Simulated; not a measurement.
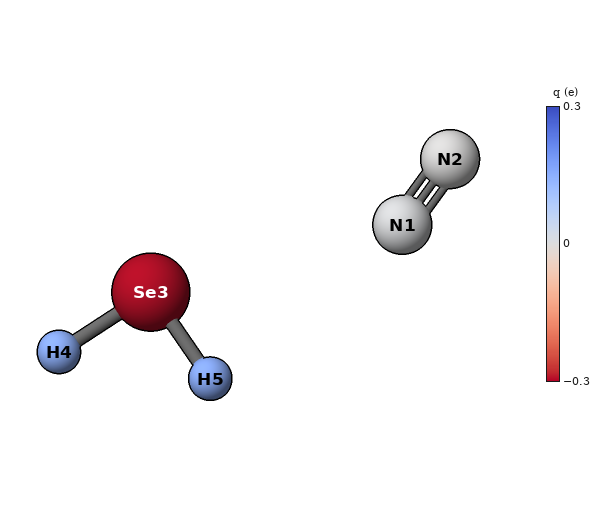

Atoms are coloured by their Mulliken charges. The computed structure is the end point of a PBE0-D4/def2-TZVP optimisation. Level of theory: RKS PBE0-D4/def2-TZVP.

List the Mulliken charges.

```tsv
atom	value (e)
N1	0.00
N2	0.00
Se3	−0.29
H4	0.14
H5	0.15
```

Mulliken values depend strongly on the basis set and can even reverse the polarity of a bond.

Time and hardware: the PBE0-D4/def2-TZVP vibrational analysis behind this (5 atoms in its input) took 36 s on 2 threads of Intel Xeon Platinum 8488C. The host was shared with other jobs. The program was a development build.
